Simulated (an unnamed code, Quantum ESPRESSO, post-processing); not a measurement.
# LiCl(001): dielectric constant from slabs in a field, part 3 of 7

Wanted: electronic and ionic screening from finite-field slabs, the first being LiCl(001), 5 layers.

Quantum ESPRESSO 7.5; plane-wave DFT, PBEsol, GBRV ultrasoft pseudopotentials; geometry by the unnamed code with PAW datasets.

So far. Step 3 (SCF with pw.x, 5 layers: no field): The run needed 12 iterations to bring the estimated error under 1e-10 Ry; the largest force on any atom, held or free, is 0.10 eV/Å. Step 4 (Potential by pp.x, 5 layers): The vacuum is flat to 0.1 meV/Å, so its level is well defined. Inside the slab the curve depends on the local part of the pseudopotentials; only the vacuum level has a meaning of its own.

## (5) Ground state, 5 layers: field 0.1 V/Å

With the ions clamped, only the electrons screen the field of 0.1 V/Å.

File n5.f1.in:

```
&control
  prefix = 'n5.f1'
  outdir = './out'
  pseudo_dir = './pseudo'
  calculation = 'scf'
  tprnfor = .true.
  tefield = .true.
  dipfield = .true.
/
&system
  ibrav = 0
  nat = 10
  ntyp = 2
  ecutwfc = 40
  ecutrho = 200
  occupations = 'fixed'
  edir = 3
  emaxpos = 0.97
  eopreg = 0.04
  eamp = 0.00194469
/
&electrons
  conv_thr = 1e-10
  mixing_beta = 0.5
  electron_maxstep = 120
/
ATOMIC_SPECIES
  Li  6.9400  li_pbesol_v1.4.uspp.F.UPF
  Cl  35.4500  cl_pbesol_v1.4.uspp.F.UPF
CELL_PARAMETERS angstrom
  3.64159992310000 0.00000000000000 0.00000000000000
  0.00000000000000 3.64159992310000 0.00000000000000
  0.00000000000000 0.00000000000000 26.30000000000000
ATOMIC_POSITIONS crystal
  Li  0.000000000000 0.000000000000 0.309494161019
  Cl  0.500000000000 0.500000000000 0.302332766169
  Li  0.500000000000 0.500000000000 0.399846372472
  Cl  -0.000000000000 0.000000000000 0.402359854742
  Li  -0.000000000000 0.000000000000 0.499999999836
  Cl  0.500000000000 0.500000000000 0.499999998092
  Li  0.500000000000 0.500000000000 0.600153628356
  Cl  -0.000000000000 0.000000000000 0.597640145242
  Li  0.000000000000 0.000000000000 0.690505840486
  Cl  0.500000000000 0.500000000000 0.697667233587
K_POINTS automatic
  6 6 1 0 0 0
```

Started as:

```console
OMP_NUM_THREADS=1 mpirun -n 8 pw.x -nk 2 -in n5.f1.in > n5.f1.out
```

Output:

```text
[banner, memory and clock lines left out]
Program PWSCF v.7.5 starts
[citation notice left out]

[...]
bravais-lattice index     =            0
     lattice parameter (alat)  =       6.8816  a.u.
     unit-cell volume          =    2353.6225 (a.u.)^3
     number of atoms/cell      =           10
     number of atomic types    =            2
     number of electrons       =        50.00
     number of Kohn-Sham states=           25
     kinetic-energy cutoff     =      40.0000  Ry
     charge density cutoff     =     200.0000  Ry
     scf convergence threshold =      1.0E-10
     mixing beta               =       0.5000
     number of iterations used =            8  plain     mixing
     Exchange-correlation= SLA  PW   PSX  PSC
                           (   1   4  10   8   0   0   0)

[...]
PseudoPot. # 1 for Li read from file:
     ./pseudo/li_pbesol_v1.4.uspp.F.UPF
     Pseudo is Ultrasoft, Zval =  3.0
     Generated by new atomic code, or converted to UPF format
     Using radial grid of  751 points,  5 beta functions with:
                l(1) =   0
                l(2) =   0
                l(3) =   0
                l(4) =   1
                l(5) =   1
     Q(r) pseudized with 10 coefficients,  rinner =    1.150   1.150   1.150

     PseudoPot. # 2 for Cl read from file:
     ./pseudo/cl_pbesol_v1.4.uspp.F.UPF
     Pseudo is Ultrasoft + core correction, Zval =  7.0
     Generated by new atomic code, or converted to UPF format
     Using radial grid of  909 points,  6 beta functions with:
                l(1) =   0
                l(2) =   0
                l(3) =   1
                l(4) =   1
                l(5) =   2
                l(6) =   2
     Q(r) pseudized with  8 coefficients,  rinner =    1.300   1.300   1.300
                                                       1.300   1.300

     atomic species   valence    mass     pseudopotential
     Li                3.00     6.94000     Li( 1.00)
     Cl                7.00    35.45000     Cl( 1.00)

     No symmetry found

[...]
number of k points=    20
[...]
Dense  grid:   112371 G-vectors     FFT dimensions: (  32,  32, 225)

     Smooth grid:    80329 G-vectors     FFT dimensions: (  27,  27, 216)

     Initial potential from superposition of free atoms

     starting charge      47.7459, renormalised to      50.0000

     negative rho (up, down):  8.212E-02 0.000E+00

     Adding external electric field

     Computed dipole along edir(3) :
        Dipole               -0.0000 Ry au,         -0.0000 Debye
        Dipole field         -0.0000 Ry au,

        E field amplitude [Ha a.u.]:  1.9447E-03
        Potential amp.        0.1856 Ry
        Total length         47.7118 bohr

     Starting wfcs are   45 randomized atomic wfcs

     Self-consistent Calculation

     iteration #  1     ecut=    40.00 Ry     beta= 0.50
     Davidson diagonalization with overlap
     ethr =  1.00E-02,  avg # of iterations =  1.0

     Threshold (ethr) on eigenvalues was too large:
     Diagonalizing with lowered threshold

     Davidson diagonalization with overlap
     ethr =  1.96E-04,  avg # of iterations =  3.0

     negative rho (up, down):  7.857E-02 0.000E+00

     Adding external electric field

     Computed dipole along edir(3) :
        Dipole                0.1771 Ry au,          0.4502 Debye
        Dipole field          0.0009 Ry au,

        E field amplitude [Ha a.u.]:  1.9447E-03
        Potential amp.        0.0953 Ry
        Total length         47.7118 bohr

     total energy              =    -239.19201872 Ry
     estimated scf accuracy    <       0.11342003 Ry

     iteration #  2     ecut=    40.00 Ry     beta= 0.50
[...]
negative rho (up, down):  7.621E-02 0.000E+00

[...]
Dipole                0.1421 Ry au,          0.3612 Debye
[...]
E field amplitude [Ha a.u.]:  1.9447E-03
[...]
total energy              =    -239.18907433 Ry
     estimated scf accuracy    <       0.01837946 Ry

     iteration #  3     ecut=    40.00 Ry     beta= 0.50
[...]
negative rho (up, down):  7.602E-02 0.000E+00

[...]
Dipole                0.1157 Ry au,          0.2942 Debye
[...]
E field amplitude [Ha a.u.]:  1.9447E-03
[...]
total energy              =    -239.19277432 Ry
     estimated scf accuracy    <       0.00088240 Ry

     iteration #  4     ecut=    40.00 Ry     beta= 0.50
[...]
negative rho (up, down):  7.598E-02 0.000E+00

[...]
Dipole                0.1245 Ry au,          0.3164 Debye
[...]
E field amplitude [Ha a.u.]:  1.9447E-03
[...]
total energy              =    -239.19327879 Ry
     estimated scf accuracy    <       0.00010153 Ry

     iteration #  5     ecut=    40.00 Ry     beta= 0.50
[...]
negative rho (up, down):  7.585E-02 0.000E+00

[...]
Dipole                0.1211 Ry au,          0.3077 Debye
[...]
E field amplitude [Ha a.u.]:  1.9447E-03
[...]
total energy              =    -239.19335159 Ry
     estimated scf accuracy    <       0.00002925 Ry

     iteration #  6     ecut=    40.00 Ry     beta= 0.50
[...]
negative rho (up, down):  7.575E-02 0.000E+00

[...]
Dipole                0.1241 Ry au,          0.3155 Debye
[...]
E field amplitude [Ha a.u.]:  1.9447E-03
[...]
total energy              =    -239.19336491 Ry
     estimated scf accuracy    <       0.00000366 Ry

[...]
iteration # 10     ecut=    40.00 Ry     beta= 0.50
[...]
negative rho (up, down):  7.568E-02 0.000E+00

[...]
Dipole                0.1229 Ry au,          0.3123 Debye
[...]
E field amplitude [Ha a.u.]:  1.9447E-03
[...]
total energy              =    -239.19336661 Ry
     estimated scf accuracy    <       0.00000003 Ry

     iteration # 11     ecut=    40.00 Ry     beta= 0.50
[...]
negative rho (up, down):  7.568E-02 0.000E+00

[...]
Dipole                0.1229 Ry au,          0.3123 Debye
[...]
E field amplitude [Ha a.u.]:  1.9447E-03
[...]
total energy              =    -239.19336661 Ry
     estimated scf accuracy    <       0.00000001 Ry

     iteration # 12     ecut=    40.00 Ry     beta= 0.50
[...]
negative rho (up, down):  7.568E-02 0.000E+00

[...]
Dipole                0.1229 Ry au,          0.3124 Debye
[...]
E field amplitude [Ha a.u.]:  1.9447E-03
[...]
total energy              =    -239.19336661 Ry
     estimated scf accuracy    <          2.9E-09 Ry

     iteration # 13     ecut=    40.00 Ry     beta= 0.50
[...]
negative rho (up, down):  7.568E-02 0.000E+00

[...]
Dipole                0.1228 Ry au,          0.3122 Debye
[...]
E field amplitude [Ha a.u.]:  1.9447E-03
[...]
End of self-consistent calculation

          k = 0.0000 0.0000 0.0000 (  9997 PWs)   bands (ev):

   -45.9966 -45.8126 -45.6889 -45.6762 -45.6350 -16.2066 -15.9956 -15.6728
   -15.5214 -15.2714  -5.5765  -4.9946  -4.0831  -3.9226  -3.9226  -3.6671
    -3.6671  -3.4507  -3.2935  -3.2935  -3.0617  -3.0617  -2.9881  -2.8261
    -2.8261

          k = 0.0000 0.1667 0.0000 ( 10016 PWs)   bands (ev):

   -45.9964 -45.8123 -45.6886 -45.6760 -45.6347 -16.1301 -15.9317 -15.6321
   -15.5063 -15.2448  -5.4421  -5.0273  -4.5079  -4.2580  -3.8760  -3.8058
    -3.7878  -3.5662  -3.4776  -3.3698  -3.2230  -3.0753  -3.0227  -2.9335
    -2.7921

[...]
highest occupied level (ev):    -2.6932

!    total energy              =    -239.19336661 Ry
     estimated scf accuracy    <          8.7E-11 Ry

     The total energy is the sum of the following terms:
     one-electron contribution =   -1525.32165501 Ry
     hartree contribution      =     766.10851146 Ry
     xc contribution           =     -63.58850329 Ry
     ewald contribution        =     583.60867739 Ry
     electric field correction =      -0.00039716 Ry

     convergence has been achieved in  13 iterations

     negative rho (up, down):  7.568E-02 0.000E+00

     Forces acting on atoms (cartesian axes, Ry/au):

     atom    1 type  1   force =    -0.00000008    0.00000014    0.00234159
     atom    2 type  2   force =    -0.00000005   -0.00000002    0.00265365
     atom    3 type  1   force =     0.00000003   -0.00000002    0.00144356
     atom    4 type  2   force =    -0.00000008   -0.00000002   -0.00127575
     atom    5 type  1   force =     0.00000001   -0.00000017    0.00152856
     atom    6 type  2   force =    -0.00000013   -0.00000007   -0.00152700
     atom    7 type  1   force =    -0.00000004    0.00000016    0.00162575
     atom    8 type  2   force =    -0.00000003   -0.00000000   -0.00177508
     atom    9 type  1   force =     0.00000028    0.00000013    0.00044178
     atom   10 type  2   force =     0.00000010   -0.00000012   -0.00545707

     Total force =     0.007528     Total SCF correction =     0.000033

[...]
```

Numbers from this step:

- free energy: -3254.3915 eV
- dipole along the normal: 0.06500 e·Å
- valence top, on the run's zero: -2.693 eV

## (6) Potential by pp.x, 5 layers

File n5.f1.pot.in:

```
&inputpp
  prefix = 'n5.f1'
  outdir = './out'
  filplot = 'n5.f1.pot.dat'
  plot_num = 11
/
```

Started as:

```console
OMP_NUM_THREADS=1 mpirun -n 8 pp.x -in n5.f1.pot.in > n5.f1.pot.out
```

Numbers from this step:

* slope of the potential above: 0.1000 eV/Å
* upper vacuum line continued to the top atoms, over the valence top: 7.008 eV
* slope of the potential below: 0.09999 eV/Å
* lower vacuum line continued to the bottom atoms, over the valence top: 6.856 eV

The slope in the vacuum is 0.100 eV/Å for an applied 0.10 V/Å, as it should be.

Each curve counts from the valence top of its own run.

The potential energy (potential at 0.0 V/Å) oscillates, so the rows of the table below give means over windows of 2.57 Å about each position, cut where the curve ends. Its maxima inside the range that stand out by 2 % of the span (Å: eV): 9.2: 5.43, 11.8: 5.69, 14.5: 5.69, 17.1: 5.43. Its minima: 7.9: -9.70, 10.5: -9.84, 13.2: -9.71, 15.8: -9.84, 18.4: -9.70.

The runs together. The potential energy by z; means over each step:

| z (Å) | potential at 0.0 V/Å (eV) | potential at 0.1 V/Å (eV) |
| --- | --- | --- |
| 1.28 | 7.10 | 6.21 |
| 3.85 | 7.10 | 6.45 |
| 6.42 | 5.11 | 4.69 |
| 8.99 | -0.266 | -0.576 |
| 11.56 | -0.244 | -0.468 |
| 14.13 | -0.218 | -0.357 |
| 16.70 | -0.344 | -0.396 |
| 19.27 | 1.55 | 1.59 |
| 21.84 | 7.10 | 7.35 |
| 24.41 | 7.10 | 7.60 |

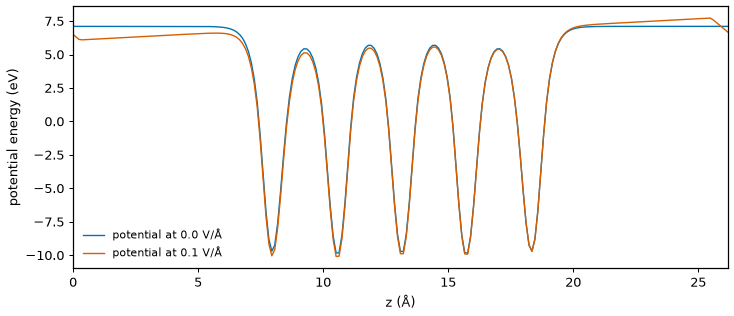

Potential energy against z.

## (7) Clamped-ion dielectric constant from the field inside the slab, 5 layers

Read from the output:

- change of slope in the vacuum: 0.10000 eV/Å
- polarisability a cell: 9.360 Å³
- sheet polarisability 4πα/A: 8.869 Å
- change of slope inside: 0.03331 eV/Å
- dielectric constant: 3.002

Running mean over one layer period, set to zero at the slab's centre. Change of the potential energy, second field less first against z:

| z (Å) | change of the potential energy, second field less first (eV) |
| --- | --- |
| 0 | -0.176 |
| 2 | -0.669 |
| 4 | -0.469 |
| 6 | -0.278 |
| 8 | -0.168 |
| 10 | -0.103 |
| 12 | -0.0363 |
| 14 | 0.0302 |
| 16 | 0.0973 |
| 18 | 0.162 |
| 20 | 0.259 |
| 22 | 0.444 |
| 24 | 0.644 |
| 26 | -0.00254 |

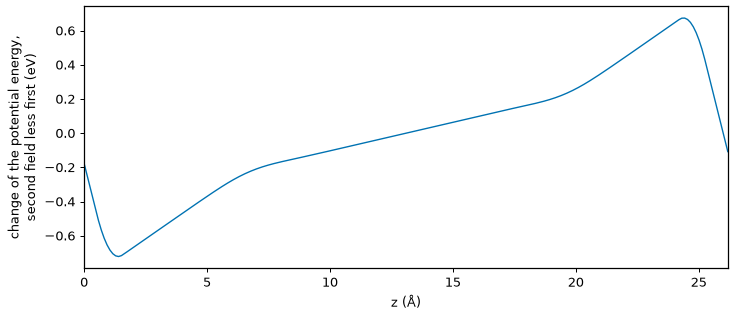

Change of the potential energy, second field less first against z.

ε = 0.1000 / 0.0333 = 3.00.

[end of part 3 of 7]

[Logs are printed without paths, hosts, clocks, repeated set-up lines and the standing remarks that a program may print on its own settings, such as how far it seeks lower states.]

[Hosts, paths, dates, database ids (printed as entryN), source tags and the programs' standing remarks are cut or masked in the printed files.]

[Maps of the electrostatic potential energy from the unnamed code leave out the sawtooth potential of an applied field or a dipole correction, so their vacuum need not be flat; planar profiles and work functions include it.]
